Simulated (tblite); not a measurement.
Geometry relaxation, with input and output: C3H11F2NO2Si2 (part 1 of 2)

The run: geometry relaxation of C3H11F2NO2Si2, SMILES CO[Si@@H](F)N[Si@](C)(F)OC. Method and program: GFN2-xTB geometry optimisation, gas phase (tblite 0.8.0).

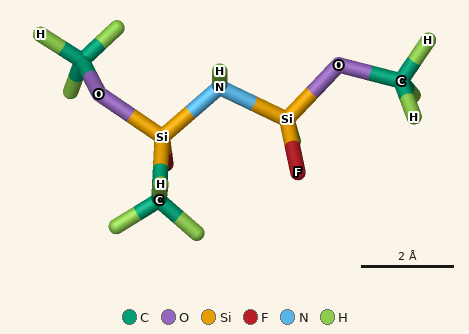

**Figure 1.** The starting structure (stick view, seen at a tilt).

**The input**
```
{"job": {"xc": "GFN2-xTB", "basis": "xTB", "kind": "relax"}, "charge": 0, "multiplicity": 1}
C     -3.895000     0.728400    -0.292400
O     -2.555900     0.936700    -0.673300
Si    -1.380000     0.040400     0.117800
F     -1.692100    -1.491000    -0.183900
N      0.047900     0.444300    -0.631300
Si     1.330100    -0.416100     0.004900
C      1.326300    -2.225700    -0.331300
F      1.386700    -0.166300     1.592000
O      2.681200     0.314000    -0.648200
C      3.142200     1.516200    -0.052000
H     -4.072800     0.982000     0.760500
H     -4.529300     1.394300    -0.896000
H     -4.228600    -0.297000    -0.479400
H     -1.396800     0.335800     1.559100
H     -0.039800     0.260300    -1.625100
H      0.526400    -2.744900     0.228000
H      1.193900    -2.433800    -1.390600
H      2.271200    -2.689800    -0.020200
H      3.466400     1.354000     0.984300
H      2.395200     2.311200    -0.090400
H      4.014000     1.864000    -0.621300
```

The first line tells a small driver script what to run in tblite; the rest is the geometry in Å.

Hardware: 1 CPU thread, shared host.

Command:
```bash
OMP_NUM_THREADS=1 python <driver script> task.json out
```

**The program's output**
```
step      E/eV     max force
  0    -986.50944    3.406
  1    -986.77502    0.877
  2    -986.81948    0.579
  3    -986.85224    0.433
  4    -986.88598    0.407
  5    -986.91455    0.434
  6    -986.94407    0.373
  7    -986.97293    0.339
  8    -987.00372    0.345
  9    -987.02838    0.326
 10    -987.04353    0.278
 11    -987.05076    0.165
 12    -987.05465    0.147
 13    -987.05917    0.154
 14    -987.06483    0.166
 15    -987.07027    0.173
 16    -987.07463    0.136
 17    -987.07805    0.137
 18    -987.08197    0.149
 19    -987.08671    0.172
 20    -987.09182    0.149
 21    -987.09549    0.152
 22    -987.10028    0.156
 23    -987.10579    0.191
 24    -987.11247    0.207
 25    -987.11848    0.171
 26    -987.12288    0.203
 27    -987.12509    0.325
 28    -987.12839    0.269
 29    -987.13130    0.223
 30    -987.13840    0.121
 31    -987.14088    0.143
 32    -987.14487    0.115
 33    -987.14721    0.099
 34    -987.14983    0.099
 35    -987.15167    0.100
 36    -987.15326    0.083
 37    -987.15489    0.092
 38    -987.15693    0.090
 39    -987.15886    0.092
 40    -987.16024    0.081
 41    -987.16121    0.074
 42    -987.16221    0.067
 43    -987.16323    0.069
 44    -987.16401    0.082
 45    -987.16450    0.068
 46    -987.16491    0.054
 47    -987.16541    0.061
 48    -987.16599    0.057
 49    -987.16662    0.060
 50    -987.16729    0.068
 51    -987.16803    0.064
 52    -987.16874    0.059
 53    -987.16930    0.060
 54    -987.16975    0.062
 55    -987.17019    0.048
 56    -987.17065    0.053
 57    -987.17106    0.047
 58    -987.17141    0.036
 59    -987.17141    0.036
 60    -987.17157    0.032
 61    -987.17199    0.029
 62    -987.17207    0.029
 63    -987.17246    0.045
 64    -987.17264    0.043
 65    -987.17283    0.036
 66    -987.17304    0.044
 67    -987.17331    0.045
 68    -987.17350    0.029
 69    -987.17362    0.027
 70    -987.17371    0.027
 71    -987.17383    0.030
 72    -987.17402    0.036
 73    -987.17423    0.035
 74    -987.17441    0.039
 75    -987.17458    0.036
 76    -987.17478    0.033
 77    -987.17506    0.038
 78    -987.17536    0.038
 79    -987.17558    0.032
 80    -987.17575    0.030
 81    -987.17594    0.031
 82    -987.17621    0.047
 83    -987.17655    0.051
 84    -987.17682    0.036
 85    -987.17700    0.025
 86    -987.17714    0.029
 87    -987.17731    0.034
 88    -987.17750    0.027
 89    -987.17767    0.023
 90    -987.17781    0.027
 91    -987.17794    0.027
 92    -987.17810    0.028
 93    -987.17826    0.027
 94    -987.17837    0.024
 95    -987.17844    0.021
 96    -987.17851    0.018
 97    -987.17859    0.016
 98    -987.17868    0.017
 99    -987.17874    0.015
100    -987.17878    0.012
101    -987.17882    0.011
102    -987.17885    0.013
103    -987.17889    0.016
104    -987.17894    0.015
105    -987.17899    0.017
106    -987.17905    0.018
107    -987.17912    0.019
108    -987.17921    0.024
109    -987.17929    0.024
110    -987.17935    0.020
111    -987.17938    0.015
112    -987.17941    0.011
113    -987.17944    0.012
114    -987.17947    0.015
115    -987.17950    0.015
116    -987.17953    0.016
117    -987.17958    0.018
118    -987.17963    0.019
119    -987.17969    0.017
120    -987.17974    0.015
121    -987.17977    0.013
122    -987.17980    0.012
123    -987.17983    0.014
124    -987.17987    0.012
125    -987.17989    0.013
126    -987.17991    0.011
127    -987.17993    0.007
128    -987.17994    0.007
129    -987.17995    0.009
130    -987.17996    0.011
131    -987.17998    0.011
132    -987.17999    0.011
133    -987.18002    0.013
134    -987.18004    0.016
135    -987.18007    0.013
136    -987.18008    0.008
137    -987.18008    0.009
138    -987.18010    0.010
139    -987.18011    0.011
140    -987.18013    0.012
141    -987.18015    0.014
142    -987.18016    0.016
143    -987.18019    0.015
144    -987.18021    0.011
145    -987.18023    0.008
146    -987.18023    0.006
147    -987.18024    0.006
148    -987.18025    0.006
149    -987.18025    0.006
150    -987.18026    0.004
```

**Trajectory as extended XYZ (Å, eV, eV/Å), 12 frames, from step=0 to step=150**
```
21
Properties=species:S:1:pos:R:3:forces:R:3 step=0 energy=-986.50944
C    -3.8950    0.7284   -0.2924   -0.3830   0.4700  -0.3350
O    -2.5559    0.9367   -0.6733    0.6020  -1.1570   1.0700
Si   -1.3800    0.0404    0.1178   -2.8930   1.6800   0.6370
F    -1.6921   -1.4910   -0.1839   -0.3390  -0.7960   0.1260
N     0.0479    0.4443   -0.6313   -0.4040   0.8420  -1.5190
Si    1.3301   -0.4161    0.0049    2.8860   0.4400  -0.0880
C     1.3263   -2.2257   -0.3313    0.1860  -1.4340   0.2640
F     1.3867   -0.1663    1.5920   -0.1280   0.0720   0.2140
O     2.6812    0.3140   -0.6482   -0.5640  -0.1630   0.9660
C     3.1422    1.5162   -0.0520    0.5630   0.1070  -0.2740
H    -4.0728    0.9820    0.7605    0.2100  -0.1530  -0.1580
H    -4.5293    1.3943   -0.8960    0.2470  -0.0970   0.0540
H    -4.2286   -0.2970   -0.4794    0.2390   0.0460   0.1040
H    -1.3968    0.3358    1.5591    0.0330  -0.3170  -0.4740
H    -0.0398    0.2603   -1.6251    0.1730   0.5150  -0.0510
H     0.5264   -2.7449    0.2280    0.3810   0.3500  -0.3870
H     1.1939   -2.4338   -1.3906   -0.0250  -0.0370   0.1430
H     2.2712   -2.6898   -0.0202   -0.2830   0.0920  -0.1640
H     3.4664    1.3540    0.9843   -0.2470  -0.0440  -0.2090
H     2.3952    2.3112   -0.0904   -0.1310  -0.2020   0.0900
H     4.0140    1.8640   -0.6213   -0.1240  -0.2130  -0.0100
21
Properties=species:S:1:pos:R:3:forces:R:3 step=13 energy=-987.05917
C    -3.9647    0.7496   -0.3098   -0.0610   0.0160  -0.0180
O    -2.6101    0.8944   -0.6221    0.0680   0.0240  -0.0550
Si   -1.4728    0.0407    0.1323   -0.0290  -0.0380   0.0340
F    -1.8778   -1.5237    0.0152   -0.0160  -0.1070  -0.0270
N     0.0043    0.3404   -0.6741    0.0100   0.0120  -0.0010
Si    1.4248   -0.4245   -0.0516   -0.0060  -0.0210   0.0230
C     1.4204   -2.2801   -0.3489    0.0020   0.0140   0.0130
F     1.3166   -0.1300    1.5401   -0.0070  -0.0520  -0.0150
O     2.7951    0.2826   -0.5380   -0.0750  -0.0520   0.0000
C     3.2165    1.5347   -0.0504    0.0250   0.0120  -0.0520
H    -4.1467    0.9929    0.7344   -0.0180   0.0530   0.1150
H    -4.5417    1.4209   -0.9382   -0.0090   0.0990  -0.1170
H    -4.2880   -0.2740   -0.4813   -0.0400  -0.1280  -0.0370
H    -1.4092    0.2361    1.5602    0.0370   0.0700   0.0770
H    -0.0206    0.5620   -1.6571   -0.0160   0.0700   0.1290
H     0.5838   -2.6764    0.2197    0.0550  -0.0980  -0.0810
H     1.2447   -2.4994   -1.3971    0.0170  -0.0440   0.0510
H     2.3218   -2.7990   -0.0401   -0.0180   0.0910   0.0000
H     3.5191    1.4483    0.9920    0.0130  -0.0210   0.0480
H     2.4144    2.2656   -0.1216   -0.0450   0.0810  -0.0120
H     4.0609    1.8558   -0.6524    0.1110   0.0190  -0.0760
21
Properties=species:S:1:pos:R:3:forces:R:3 step=27 energy=-987.12509
C    -4.0217    0.7756   -0.3665    0.0290   0.0160  -0.0130
O    -2.6419    0.8188   -0.6030   -0.0220   0.0110   0.0340
Si   -1.5312   -0.0119    0.2152   -0.0760  -0.0290   0.0420
F    -1.9137   -1.5823    0.1103    0.0670   0.0310   0.0330
N    -0.0559    0.3117   -0.5836   -0.1010   0.0760  -0.0690
Si    1.3839   -0.4594   -0.0257   -0.0310   0.1180  -0.0020
C     1.4960   -2.3047   -0.3693    0.0230   0.0540   0.0130
F     1.3222   -0.2776    1.5873   -0.0160   0.0040  -0.0130
O     2.7121    0.2987   -0.5357    0.0900  -0.0320  -0.0780
C     3.2380    1.5315   -0.1105    0.0100  -0.0200  -0.0400
H    -4.2448    1.0725    0.6618   -0.0040   0.0210  -0.0800
H    -4.4934    1.4705   -1.0633   -0.0290  -0.0540   0.0540
H    -4.4116   -0.2337   -0.5249    0.0440   0.0730  -0.0200
H    -1.4490    0.2474    1.6386   -0.1020  -0.0310  -0.0210
H    -0.0758    0.8778   -1.4205    0.1130  -0.2010   0.2290
H     0.6917   -2.7980    0.1658   -0.0150  -0.0250  -0.0490
H     1.3948   -2.5415   -1.4211   -0.0230   0.0210  -0.0210
H     2.4342   -2.7223   -0.0235    0.0450  -0.0150   0.0160
H     3.5555    1.4673    0.9324   -0.0290  -0.0050  -0.0370
H     2.5029    2.3332   -0.2075    0.0100  -0.0520  -0.0040
H     4.0987    1.7433   -0.7451    0.0160   0.0410   0.0250
21
Properties=species:S:1:pos:R:3:forces:R:3 step=40 energy=-987.16024
C    -4.0479    0.8046   -0.4122   -0.0030   0.0030  -0.0120
O    -2.6594    0.7968   -0.5798    0.0130   0.0000  -0.0030
Si   -1.5896   -0.0263    0.2988   -0.0160  -0.0230   0.0390
F    -1.8771   -1.6110    0.1819   -0.0430  -0.0580  -0.0140
N    -0.0829    0.3138   -0.4324   -0.0220   0.0490  -0.0250
Si    1.3868   -0.4644    0.0221   -0.0290  -0.0350  -0.0220
C     1.5571   -2.2908   -0.3921    0.0110  -0.0320  -0.0090
F     1.3859   -0.3129    1.6384    0.0590   0.0130   0.0050
O     2.6841    0.2829   -0.5854   -0.0200  -0.0130  -0.0030
C     3.2461    1.5032   -0.1775    0.0120  -0.0130   0.0050
H    -4.3207    1.1428    0.5893    0.0350   0.0190  -0.0020
H    -4.4660    1.4884   -1.1501   -0.0270  -0.0040  -0.0180
H    -4.4609   -0.1944   -0.5605    0.0110  -0.0110  -0.0270
H    -1.6609    0.2203    1.7224    0.0210   0.0160   0.0570
H    -0.0760    0.9363   -1.2215    0.0050  -0.0160   0.0050
H     0.7591   -2.8502    0.0834   -0.0140   0.0200   0.0010
H     1.5061   -2.4889   -1.4564   -0.0140   0.0600  -0.0150
H     2.5038   -2.6801   -0.0319    0.0000  -0.0300   0.0160
H     3.5419    1.4360    0.8697    0.0090   0.0780   0.0210
H     2.5374    2.3241   -0.2990   -0.0050  -0.0120   0.0160
H     4.1242    1.6867   -0.7960    0.0150  -0.0120  -0.0130
21
Properties=species:S:1:pos:R:3:forces:R:3 step=54 energy=-987.16975
C    -4.0396    0.8078   -0.4394    0.0110   0.0030  -0.0010
O    -2.6462    0.7846   -0.5719    0.0060  -0.0310   0.0530
Si   -1.6096   -0.0512    0.3387    0.0240   0.0020   0.0280
F    -1.9314   -1.6313    0.2138    0.0090   0.0200  -0.0130
N    -0.0895    0.3031   -0.3618    0.0050  -0.0060   0.0000
Si    1.3986   -0.4658    0.0584   -0.0150  -0.0110  -0.0060
C     1.5534   -2.2827   -0.4050   -0.0120   0.0170   0.0000
F     1.4667   -0.3081    1.6731   -0.0210  -0.0160  -0.0250
O     2.6837    0.2813   -0.5761   -0.0340   0.0020   0.0140
C     3.2500    1.5092   -0.1958   -0.0010  -0.0080  -0.0150
H    -4.3254    1.1701    0.5498   -0.0060  -0.0030  -0.0020
H    -4.4413    1.4798   -1.1977    0.0230  -0.0020  -0.0180
H    -4.4570   -0.1906   -0.5805    0.0050  -0.0030   0.0030
H    -1.6791    0.1935    1.7654   -0.0180   0.0020  -0.0110
H    -0.0964    0.9151   -1.1596    0.0290  -0.0060  -0.0030
H     0.7337   -2.8455    0.0291    0.0140   0.0200  -0.0150
H     1.5188   -2.4229   -1.4803    0.0050  -0.0050   0.0260
H     2.4860   -2.7042   -0.0424   -0.0350  -0.0110  -0.0110
H     3.5413    1.4794    0.8552   -0.0060   0.0230  -0.0060
H     2.5431    2.3272   -0.3448    0.0080   0.0020   0.0010
H     4.1313    1.6679   -0.8170    0.0090   0.0120   0.0000
```

The GFN2-xTB geometry optimisation behind this (21 atoms in its input) needed 1.5 s of wall time on one thread of Arm Neoverse V1. The machine was shared, so the time is rough.
